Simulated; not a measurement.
# I(V) of Cr(100) / 3 layers LiH / Cr(100), part 2 of 2

How does Cr(100) / 3 layers LiH / Cr(100) conduct as the bias rises, and where does the voltage fall?

unnamed code; plane-wave DFT, PBE+D3(BJ), PAW files; relaxation of a short slab with its lowest layers held; PAW set soft_1 (the session's first sound run).

So far. Step 2 (Relaxing the junction's middle): One spacing between layers goes from 1.44 Å at the start to 1.12 Å. The largest force component on a free atom ends at 0.0032 eV/Å, under the tolerance of 0.03, after 9 steps.

## (3) The bias sweep

e

This step: plane-wave DFT, PBE, PAW files; density and current solved under bias between two reservoirs (Landauer), middle relaxed in a short slab, bulk layers laid on; PAW set soft_1.

System of this step: Cr(100) / 3 layers LiH / Cr(100). The cell holds 37 atoms: 31 Cr, 3 H and 3 Li. Its edges and angles: a = 2.884 Å, b = 2.884 Å, c = 62.604 Å, α = 90.0°, β = 90.0°, γ = 90.0°. It derives from LiH and Cr. Regions: left lead, 16 atoms (16 Cr); barrier, 6 atoms (3 H and 3 Li); right lead, 15 atoms (15 Cr). Vacuum lies along c.

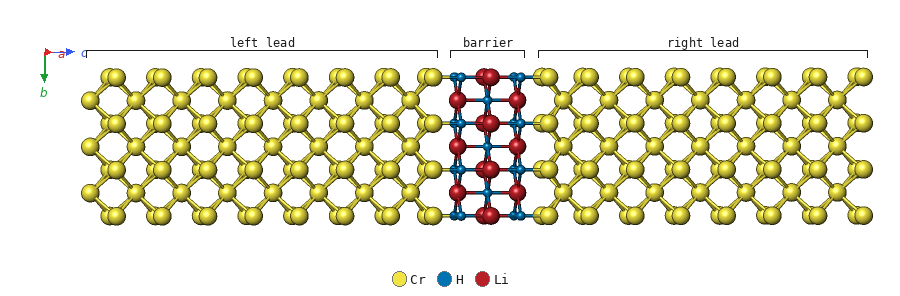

The cell of this step (chromium yellow, hydrogen blue, lithium red). 1×3×1 cells are drawn. Some periodic images of atoms are drawn too.

input.yaml reads:

```yaml
crystal:
  lattice:
    - [2.8839, 0.0, 0.0]
    - [0.0, 2.8839, 0.0]
    - [0.0, 0.0, 62.6039806398]
  atoms:
    - { symbol: Cr, position: [0.5, 0.5, 0.1118139762] }
    - { symbol: Cr, position: [0.0, 0.0, 0.1348468566] }
    - { symbol: Cr, position: [0.5, 0.5, 0.157879737] }
    - { symbol: Cr, position: [0.0, 0.0, 0.1809126174] }
    - { symbol: Cr, position: [0.5, 0.5, 0.2039454979] }
    - { symbol: Cr, position: [0.0, 0.0, 0.2269783783] }
    - { symbol: Cr, position: [0.5, 0.5, 0.2500112587] }
    - { symbol: Cr, position: [0.0, 0.0, 0.2730441391] }
    - { symbol: Cr, position: [0.5, 0.5, 0.2960770196] }
    - { symbol: Cr, position: [0.0, 0.0, 0.3191099] }
    - { symbol: Cr, position: [0.5, 0.5, 0.3421427804] }
    - { symbol: Cr, position: [0.0, 0.0, 0.3651756608] }
    - { symbol: Cr, position: [0.5, 0.5, 0.3882085412] }
    - { symbol: Cr, position: [0.0, 0.0, 0.4112414217] }
    - { symbol: Cr, position: [0.5, 0.5, 0.4348116083] }
    - { symbol: Cr, position: [0.0, 0.0, 0.4541191996] }
    - { symbol: H, position: [0.0, 0.0, 0.482406962] }
    - { symbol: Li, position: [0.5, 0.5, 0.4823064189] }
    - { symbol: H, position: [0.5, 0.5, 0.5124243645] }
    - { symbol: Li, position: [0.0, 0.0, 0.5124588897] }
    - { symbol: H, position: [0.0, 0.0, 0.5425105464] }
    - { symbol: Li, position: [0.5, 0.5, 0.5425242641] }
    - { symbol: Cr, position: [0.0, 0.0, 0.5708441237] }
    - { symbol: Cr, position: [0.5, 0.5, 0.5887585783] }
    - { symbol: Cr, position: [0.0, 0.0, 0.6117914588] }
    - { symbol: Cr, position: [0.5, 0.5, 0.6348243392] }
    - { symbol: Cr, position: [0.0, 0.0, 0.6578572196] }
    - { symbol: Cr, position: [0.5, 0.5, 0.6808901] }
    - { symbol: Cr, position: [0.0, 0.0, 0.7039229804] }
    - { symbol: Cr, position: [0.5, 0.5, 0.7269558609] }
    - { symbol: Cr, position: [0.0, 0.0, 0.7499887413] }
    - { symbol: Cr, position: [0.5, 0.5, 0.7730216217] }
    - { symbol: Cr, position: [0.0, 0.0, 0.7960545021] }
    - { symbol: Cr, position: [0.5, 0.5, 0.8190873826] }
    - { symbol: Cr, position: [0.0, 0.0, 0.842120263] }
    - { symbol: Cr, position: [0.5, 0.5, 0.8651531434] }
    - { symbol: Cr, position: [0.0, 0.0, 0.8881860238] }
kpoints:
  mp_grid: { grid: [7, 7, 1] }
hamiltonian:
  xc: pbe
  pseudopotentials: { kind: paw, paw: { folder: soft_1 } }
scf:
  occupations: { method: fermi_dirac, width: 0.1 }
  max_iter: 80
output:
  current_voltage:
    leads: [[5, 7], [30, 32]]
    bias: [0.25, 0.5, 1.0]
    kmesh: [18, 18]
    de: 0.036
    electrode_ends: [15, 22]
  write_potential: true
  write_density: true
  volumetric_format: npy
  elf: true
```

On the command line:

```console
> dft run input.yaml --threads 4 --pin off --max-ram 15360MiB --backend cpu --events-out ev --progress --plain --runs-dir out
```

Numbers of over 12 decimals in the logs are rounded to 6 here.

The log of the run:

```text
[...]
Crystal: 37 atoms, lattice volume = 520.670 Å³
Basis set: ecut = 420 eV, 10125 PW (Γ)
Bands: 268, of which v1, the nominal top of the filled ones, is band 223 counted from 1 (222 counted from 0)
Symmetry: 8 space group operations
[...]
k-points: 10 of 49
[...]
SCF iter   1: F=—  HF=-105429.664146 eV  |F-HF|=—  |Δ(HF+E_count)|=         —  Δρ=2.26e-1  dr2=2.30e3  ethr=3.10e-3  ⟨swp⟩=9.8  Hψ=12385  notcnv=0
[...]
SCF iter  18: F=-105367.989815 eV  HF=-105367.989815 eV  |F-HF|=9.79e-9  |Δ(HF+E_count)|=   1.68e-8  Δρ=9.04e-7  dr2=1.44e-8  ethr=2.24e-11  ⟨swp⟩=14.4  Hψ=9096  notcnv=0
SCF 1 converged in 18 iterations: F = -105367.989815 eV  dr2 = 1.44e-8
[...]
bias +0 V, iteration  1: dr2 2.00e-2 eV, mean Fermi level 12.7481 eV
bias +0 V, iteration  2: dr2 6.17e-3 eV, mean Fermi level 12.7516 eV
bias +0 V, iteration  3: dr2 1.41e-3 eV, mean Fermi level 12.7496 eV
bias +0 V, iteration  4: dr2 3.45e-4 eV, mean Fermi level 12.7498 eV
bias +0 V, iteration  5: dr2 5.64e-5 eV, mean Fermi level 12.7501 eV
bias +0 V, iteration  6: dr2 4.13e-6 eV, mean Fermi level 12.7503 eV
bias +0 V, iteration  7: dr2 6.60e-7 eV, mean Fermi level 12.7503 eV
bias +0 V, iteration  8: dr2 9.70e-8 eV, mean Fermi level 12.7504 eV
bias +0.25 V, iteration  1: dr2 3.11e2 eV, mean Fermi level 12.7457 eV
bias +0.25 V, iteration  2: dr2 8.13e1 eV, mean Fermi level 12.7481 eV
bias +0.25 V, iteration  3: dr2 8.45e-1 eV, mean Fermi level 12.7444 eV
bias +0.25 V, iteration  4: dr2 7.03e-3 eV, mean Fermi level 12.7481 eV
bias +0.25 V, iteration  5: dr2 1.95e-3 eV, mean Fermi level 12.7477 eV
bias +0.25 V, iteration  6: dr2 6.34e-4 eV, mean Fermi level 12.7477 eV
bias +0.25 V, iteration  7: dr2 1.72e-4 eV, mean Fermi level 12.7477 eV
bias +0.25 V, iteration  8: dr2 3.47e-5 eV, mean Fermi level 12.7477 eV
bias +0.25 V, iteration  9: dr2 4.15e-6 eV, mean Fermi level 12.7477 eV
bias +0.25 V, iteration 10: dr2 5.26e-7 eV, mean Fermi level 12.7477 eV
bias +0.25 V, iteration 11: dr2 1.88e-7 eV, mean Fermi level 12.7477 eV
bias +0.25 V, iteration 12: dr2 2.19e-8 eV, mean Fermi level 12.7477 eV
bias +0.5 V, iteration  1: dr2 2.43e-3 eV, mean Fermi level 12.7452 eV
bias +0.5 V, iteration  2: dr2 6.42e-4 eV, mean Fermi level 12.7449 eV
bias +0.5 V, iteration  3: dr2 5.01e-5 eV, mean Fermi level 12.7447 eV
bias +0.5 V, iteration  4: dr2 7.63e-6 eV, mean Fermi level 12.7447 eV
bias +0.5 V, iteration  5: dr2 3.26e-6 eV, mean Fermi level 12.7446 eV
bias +0.5 V, iteration  6: dr2 1.19e-6 eV, mean Fermi level 12.7446 eV
bias +0.5 V, iteration  7: dr2 1.69e-7 eV, mean Fermi level 12.7446 eV
bias +0.5 V, iteration  8: dr2 2.88e-8 eV, mean Fermi level 12.7446 eV
bias +1 V, iteration  1: dr2 6.88e-3 eV, mean Fermi level 12.7386 eV
bias +1 V, iteration  2: dr2 1.86e-3 eV, mean Fermi level 12.7380 eV
bias +1 V, iteration  3: dr2 6.79e-5 eV, mean Fermi level 12.7378 eV
bias +1 V, iteration  4: dr2 2.12e-5 eV, mean Fermi level 12.7376 eV
bias +1 V, iteration  5: dr2 6.34e-6 eV, mean Fermi level 12.7376 eV
bias +1 V, iteration  6: dr2 4.80e-6 eV, mean Fermi level 12.7376 eV
bias +1 V, iteration  7: dr2 5.03e-7 eV, mean Fermi level 12.7376 eV
bias +1 V, iteration  8: dr2 1.59e-7 eV, mean Fermi level 12.7376 eV
bias +1 V, iteration  9: dr2 3.30e-8 eV, mean Fermi level 12.7376 eV
transmission: 189 of 1815 steps passed
transmission: 363 of 1815 steps passed
[...]
transmission: 1815 of 1815 steps passed
[...]
SCF converged after 18 iterations
Free energy (F): -105367.989815 eV
[...]
Internal energy: -105366.892514 eV  (E = F + TS)
E sigma→0 (E₀):  -105367.441164 eV
Entropy (-TS):   -1.097302 eV (-29.657 meV/atom)
Fermi energy:    12.748978 eV
[...]
--- Band table (eV; the first three rows and the last of 10) ---
  k-point 0: bands = [... 219 lower, 12.4564, 12.4784, 12.5394, 12.5663, 12.5663, 12.5710, 12.5714, 12.6610, ... 41 higher]
  k-point 1: bands = [... 219 lower, 12.6847, 12.7356, 12.7571, 12.7577, 12.7635, 12.8468, 12.8495, 12.8621, ... 41 higher]
  k-point 2: bands = [... 219 lower, 12.5396, 12.6078, 12.6651, 12.7958, 12.8770, 12.8887, 12.9194, 13.0055, ... 41 higher]
  k-point 9: bands = [... 219 lower, 12.9170, 13.0887, 13.2707, 13.3730, 13.6595, 13.6597, 13.6606, 13.6609, ... 41 higher]
--- Current–voltage curve ---
  leads      : [5, 7] from 7.00 to 25.75 and [30, 32] from 36.86 to 55.60 Å, reservoirs outside 18.93 and 43.68
  electrodes : end at 28.43 and 35.74 Å
  density    : 533 bands, filled at a thermal energy of 1.000e-1 eV; current at 300 K
  bias (V)   current (A)   every other point   every other energy   edges, levels   drop (V)   electrons moved   misfit (meV)   iterations
        +0      0.0000e0            0.0000e0             0.0000e0        0.0000e0     +0.000            0.00e0           67.5   8
     +0.25     5.9600e-8           5.9342e-8            5.9749e-8       3.2750e-9     +0.248           3.23e-3           67.2   12
      +0.5     1.1156e-7           8.4177e-8            1.1156e-7       1.6372e-8     +0.495           6.52e-3           66.9   8
        +1     2.2725e-7           1.6539e-7            2.2825e-7       1.6547e-8     +0.994           1.31e-2           66.0   9
  At 0 V the conductance is 3.5591e-7 S, 4.2793e12 S/m².
```

Wall time 32 min (4 threads of Arm Neoverse V1, shared host); peak memory 6.5 GiB.

In the SCF lines HF is the Harris–Foulkes energy and dr2 the Hartree energy of the density residual, in eV; the loop may stop once dr2 is under the threshold and the program's other checks hold. Hψ counts applications of the Hamiltonian.

Numbers from this step:

* free energy: -105367.9898 eV
* energy at zero smearing: -105367.4412 eV
* Fermi energy: 12.75 eV
* conductance at 0 V: 4.28e12 S/m²
* conductance at 0 V per cell: 0.004593 G₀
* current at 0.25 V: 5.96e-8 A
* voltage drop at 0.25 V: 0.2484 V
* current at 0.5 V: 1.12e-7 A
* voltage drop at 0.5 V: 0.4948 V
* current at 1 V: 2.27e-7 A
* voltage drop at 1 V: 0.9937 V
* cell area: 8.317 Å²
* I/V at the lowest positive bias, per cell: 0.003077 G₀

Cell area 8.317 Å². The current through one cell, I by bias:

```
bias (V)  current through one cell, I (nA)
   0.000                                 0
   0.250                              59.6
   0.500                               112
   1.000                               227
```

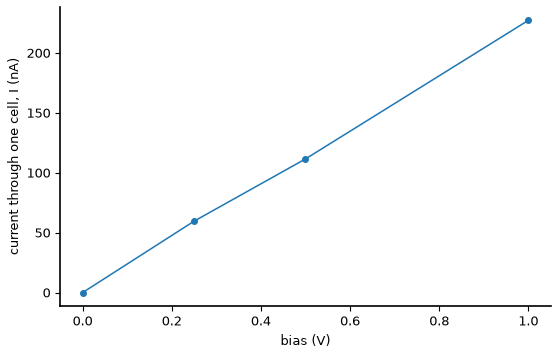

Current through one cell, I, plotted against bias.

Curves for up to five of the biases; the window between the two Fermi levels is ±V/2. Transmission per spin, zone mean against energy, zero at the mean Fermi level; read off at these points:

```
energy (eV)      0 V   0.25 V    0.5 V      1 V
     -0.792        -        -        -  0.00114
     -0.648        -        -        -  0.00199
     -0.504        -        -  0.00113  0.00258
     -0.360        -  0.00177  0.00116  0.00118
     -0.252   0.0189  0.00172  0.00114  0.00111
     -0.216  0.00287  0.00150  0.00125  0.00115
     -0.144   0.0114  0.00139  0.00136  0.00121
     -0.072  0.00363  0.00166  0.00125  0.00131
     -0.036   0.0101  0.00286  0.00139  0.00137
      0.000  0.00312  0.00416  0.00157  0.00144
      0.072  0.00306  0.00269  0.00213  0.00132
      0.216  0.00365  0.00388  0.00446  0.00168
      0.360        -  0.00647  0.00388   0.0112
      0.504        -        -  0.00756  0.00637
      0.648        -        -        -  0.00708
      0.792        -        -        -  0.00850
```

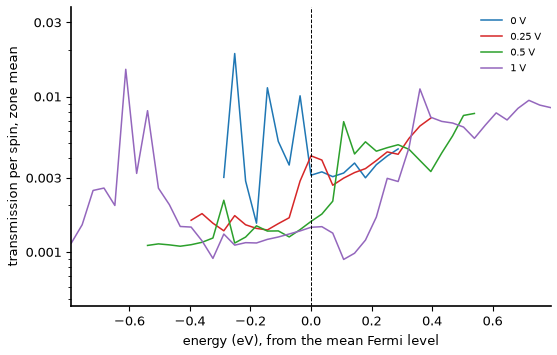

Transmission per spin, zone mean against energy.

Table of open channels of the leads at 0 V, zone mean by energy, zero at the Fermi level:

```
energy (eV)  channels left  channels right
     -0.288           1.19            1.22
     -0.252           1.22            1.22
     -0.216           1.19            1.22
     -0.180           1.23            1.22
     -0.144           1.23            1.23
     -0.108           1.31            1.30
     -0.072           1.43            1.40
     -0.036           1.34            1.36
      0.000           1.29            1.31
      0.036           1.34            1.29
      0.072           1.33            1.36
      0.108           1.33            1.38
      0.144           1.34            1.34
      0.180           1.33            1.30
      0.216           1.55            1.55
      0.252           1.62            1.60
      0.288           1.70            1.62
```

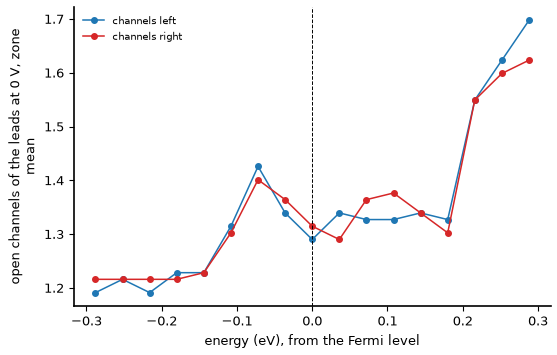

Open channels of the leads at 0 V, zone mean against energy.

Hartree potential energy less that at 0 V, planar mean against z:

```
z (Å)  0.25 V (eV)  0.5 V (eV)  1 V (eV)
  0.0      -0.0037    -0.00759   -0.0141
  2.5       0.0600       0.120     0.241
  5.0        0.117       0.234     0.468
  7.5        0.122       0.244     0.487
 10.0        0.122       0.244     0.487
 12.5        0.122       0.244     0.487
 15.0        0.122       0.243     0.486
 17.5        0.122       0.242     0.485
 20.0        0.122       0.241     0.486
 22.5        0.122       0.241     0.485
 25.0        0.121       0.241     0.483
 27.5        0.121       0.243     0.484
 30.0       0.0950       0.197     0.399
 32.5      -0.0239     -0.0376   -0.0684
 35.0       -0.123      -0.247    -0.498
 37.5       -0.127      -0.254    -0.510
 40.0       -0.127      -0.254    -0.510
 42.5       -0.127      -0.254    -0.509
 45.0       -0.126      -0.253    -0.508
 47.5       -0.127      -0.255    -0.510
 50.0       -0.128      -0.256    -0.513
 52.5       -0.127      -0.256    -0.514
 55.0       -0.127      -0.255    -0.512
 57.5       -0.125      -0.250    -0.500
 60.0      -0.0698      -0.140    -0.279
```

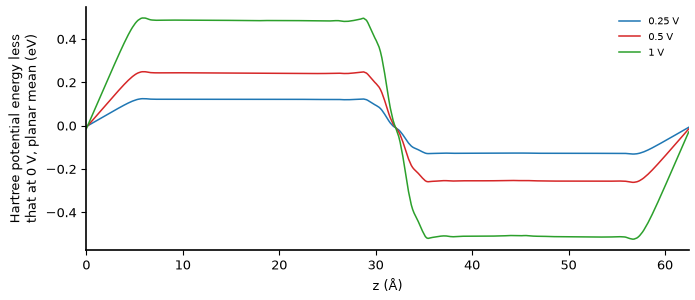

Hartree potential energy less that at 0 V, planar mean against z.

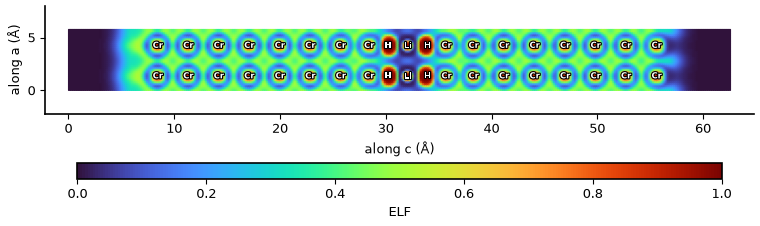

ELF in the ca plane at fractional y = 0.000, with atoms of Cr and H and Li within 0.2 Å of it. It is the smooth field of the valence electrons, not physical close to the nuclei. The map starts off the cell's origin, so that atoms lie inside it.

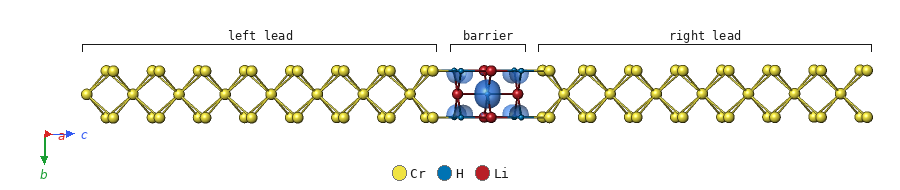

Surface of ELF = 0.85.

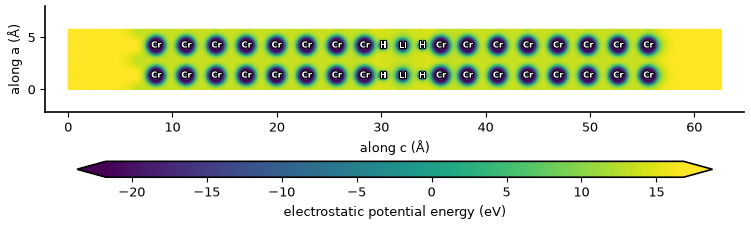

Electrostatic potential energy in the ca plane at fractional y = 0.000, with atoms of Cr and H and Li within 0.2 Å of it. With pseudopotentials it is smooth inside the atoms' cores, unlike the true potential. The map starts off the cell's origin, so that atoms lie inside it.

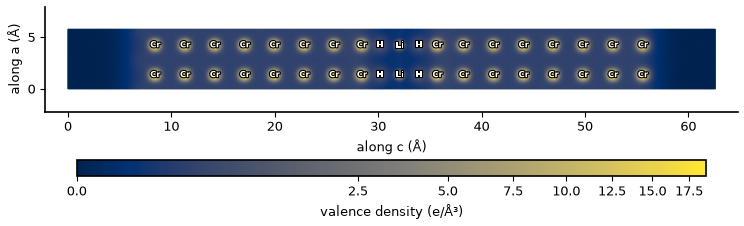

Valence density in the ca plane at fractional y = 0.000, with atoms of Cr and H and Li within 0.2 Å of it. It is the smooth field of the valence electrons, not physical close to the nuclei. The map starts off the cell's origin, so that atoms lie inside it. The colour scale is stretched toward low values.

The biased cycles converged, and the potential of a lead differs from one period to the next by at most 68 meV, more than the few hundredths of an eV wanted.

By hand: at 1 V the transmission averages 0.00254 per spin between −V/2 and V/2, so I ≈ G0 T V = 7.748×10⁻⁵ S × 0.00254 × 1 V = 2.0e-7 A, against 2.3e-7 A from the program's sum. The plain mean is rough: it gives the window sharp edges and knows nothing of levels between the steps.

## (4) Differences of the sweep

v

This step: plane-wave DFT, PBE, PAW files; density and current solved under bias between two reservoirs (Landauer), differences of the sweep; PAW set soft_1.

The dI/dV by differences by bias:

```
bias (V)  dI/dV by differences (G0 a cell)
   0.125                           0.00308
   0.375                           0.00268
   0.750                           0.00299
```

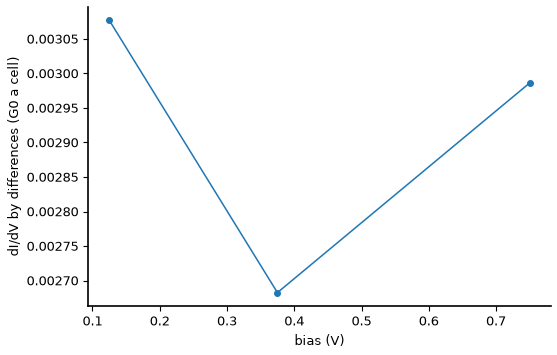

dI/dV by differences, plotted against bias.

## (5) Results

```json
{
  "conductance at 0 V": "4.3e12 S/m²",
  "current density at 0.25 V": "7.17e11 A/m²",
  "current density at 0.5 V": "1.34e12 A/m²",
  "current density at 1 V": "2.73e12 A/m²",
  "voltage drop at 1 V": "0.994 V"
}
```

In words: The junction passes 2.7e12 A/m² at 1 V and has a conductance of 4.3e12 S/m² at 0 V. With 0.0046 G0 per surface cell the junction is in the tunnelling regime. 99.4 % of the bias falls between the cuts in the two leads at 1 V, the rest at the reservoirs. I/V changes by a factor of 0.95 from 0.25 to 1 V: the curve is close to linear between these voltages. The conductance at 0 V is 1.5 times I/V at 0.25 V: the 0 V transmission averaged over ±0.125 eV is 0.0045; the step from there to 0.0031 is the change of the transmission under bias. Inside the window of the last bias the transmission varies by a factor of 12, so the current hangs on where the levels lie against the Fermi energies. The leads' potential fails to repeat by up to 68 meV, more than the few hundredths of an eV wanted. On every other k-point the current differs by up to 27 % (at 1 V), so the mesh isn't converged. A semilocal functional makes the barrier's gap too small, which is expected to leave the current too high. The runs have no spin polarisation, although Cr can order magnetically, which would change the channels. The LiH is strained by -0.11 % in plane.

[Logs are printed without paths, hosts, clocks, repeated set-up lines and the standing remarks that a program may print on its own settings, such as how far it seeks lower states.]

[Hosts, paths, dates, database ids (printed as entryN), source tags and the programs' standing remarks are cut or masked in the printed files.]
